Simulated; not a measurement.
F2MoO2 (MoO2F2)

Input

```
crystal:
  periodic: [false, false, false]
  atoms:
    - {symbol: Mo, position_ang: [0.005932, -0.000025, 0.004142]}
    - {symbol: O, position_ang: [0.061954, -0.016322, 1.689921]}
    - {symbol: O, position_ang: [1.607963, 0.008843, -0.523748]}
    - {symbol: F, position_ang: [-0.841498, 1.543015, -0.570154]}
    - {symbol: F, position_ang: [-0.834341, -1.535501, -0.600161]}
basis:
  gaussian: {orbitals: def2-TZVP, initial_orbitals: start.molden}
hamiltonian: {xc: pbe0, dispersion: d4}
scf: {omitted_lower_state_checks: [starts]}
output: {orbitals: {seedname: orbitals}}
```

Launched as:

```sh
dft run in.yaml --threads 4 --pin off --events-out ev --progress --plain --max-ram 3916MiB
```

Geometry: PBE-D4/def2-SVP; core potentials replace the inner electrons of Mo.

All numbers below come from RKS PBE0-D4/def2-TZVP.

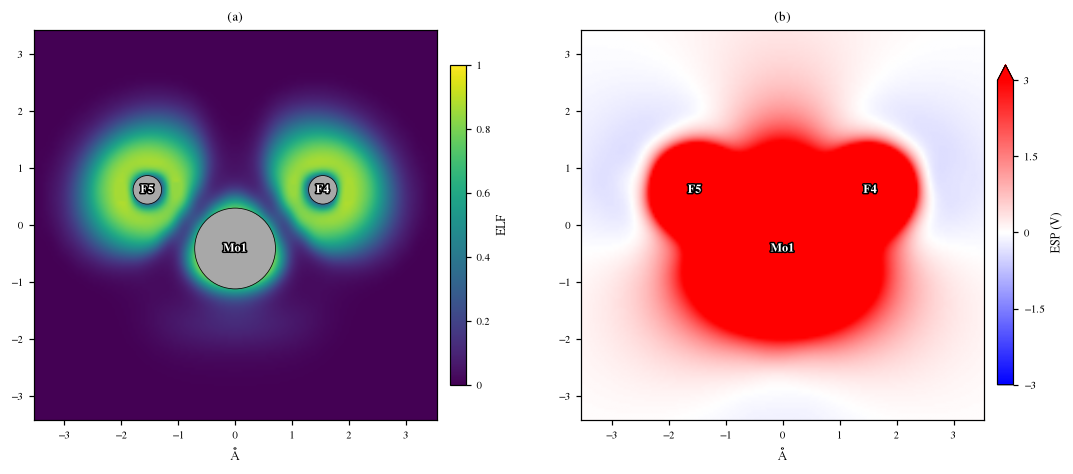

Figure 1. (a) ELF; (b) molecular electrostatic potential on the plane of atoms F4, Mo1 and F5. Grey discs cover the atomic cores in the ELF map.

> What does the map show?

Atoms in the plane: Mo and F. Mo–F (1.85 Å): the ELF peaks at about 0.80 in the valence shell of F, 0.5 Å from its nucleus, and drops to about 0.25 between the two atoms. In this plane, outside the dense part of the molecule, the potential is most negative (−0.4 V) near F4 and F5.

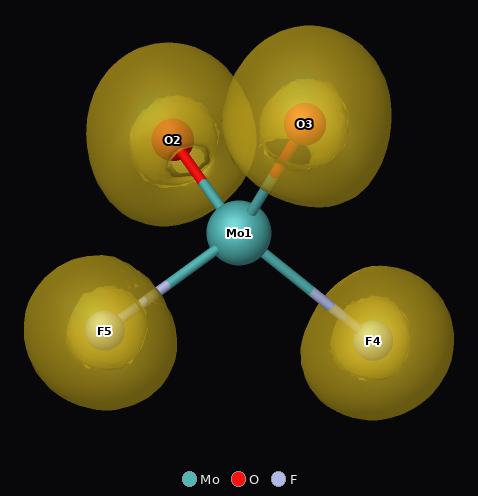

Figure 2. Isosurface of the electron localisation function at 0.75 (yellow), seen at a tilt. Core shells and regions of very low density are left out.

> Describe the localisation domains.

The surface consists of two regions wrapped around F (the valence shell of each) and two regions wrapped around O (the valence shell of each). Profiles from the grid: Mo–O (1.69 Å): the ELF peaks at about 0.80 in the valence shell of O, 0.5 Å from its nucleus, and drops to about 0.40 between the two atoms.

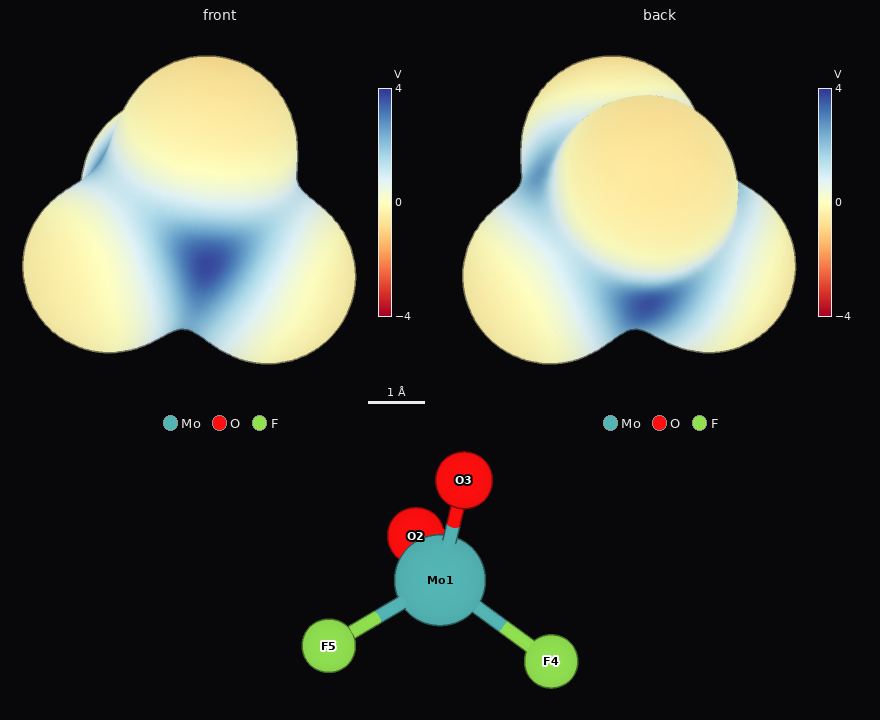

Figure 3. The molecular electrostatic potential painted on the density surface at 0.002 e/bohr³, seen from the front and from behind; red is negative and blue positive. The bare structure is drawn below in the same view.

> Which sites attract a positive test charge, and which a negative one?

A positive charge is drawn to the negative regions and a negative charge to the positive ones. The most negative region (about −0.7 V) lies over O2 and O3, the most positive (about +3.6 V) over Mo1.

A run of the PBE0-D4/def2-TZVP single point behind this (5 atoms in its input) needed 1.4 s of wall time on 4 threads of Arm Neoverse V1. The host was shared, so the time is rough. The program was a development build.
